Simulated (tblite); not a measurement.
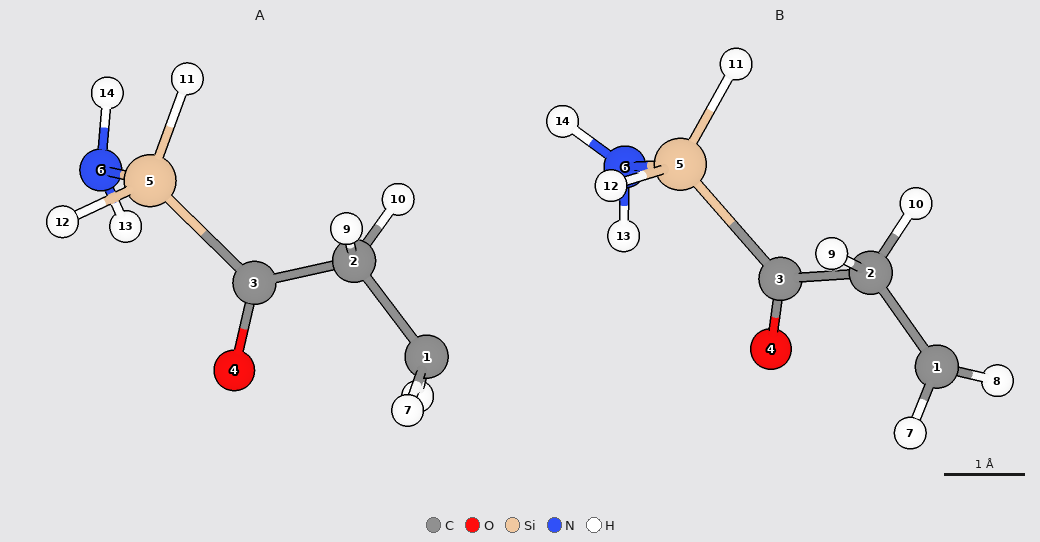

Two geometries of C₃H₈NOSi (multiplicity 2), drawn at one scale. One is the start of a relaxation, the other its converged end. The picture is a ball-and-stick view, seen from a free direction.

Computed with GFN2-xTB geometry optimisation, gas phase (tblite 0.8.0). 

Q: Which of the two is the end point?

A: Structure B is the relaxed one. After 126 geometry steps the energy has fallen by 17.2 kcal/mol. The atom that moves furthest after the best rigid fit is H14 (0.90 Å). By element the largest moves are H 0.90 Å, O 0.69 Å, C 0.31 Å, Si 0.26 Å, N 0.07 Å. Near-neighbour distances that change, for instance: C2–C3 1.470 → 1.548 Å, C3–Si5 1.854 → 1.927 Å, C1–H7 1.140 → 1.073 Å, Si5–N6 1.775 → 1.709 Å. Among the angles between lasting bonds that change: Si5–N6–H14 109.9° → 121.8°, C2–C1–H8 108.5° → 119.8°, C3–C2–H9 116.0° → 105.1°. Among other motions, groups turn about C3–Si5 by about 35°. The run took 0.59 s on 1 thread of Arm Neoverse V2, on a shared host.
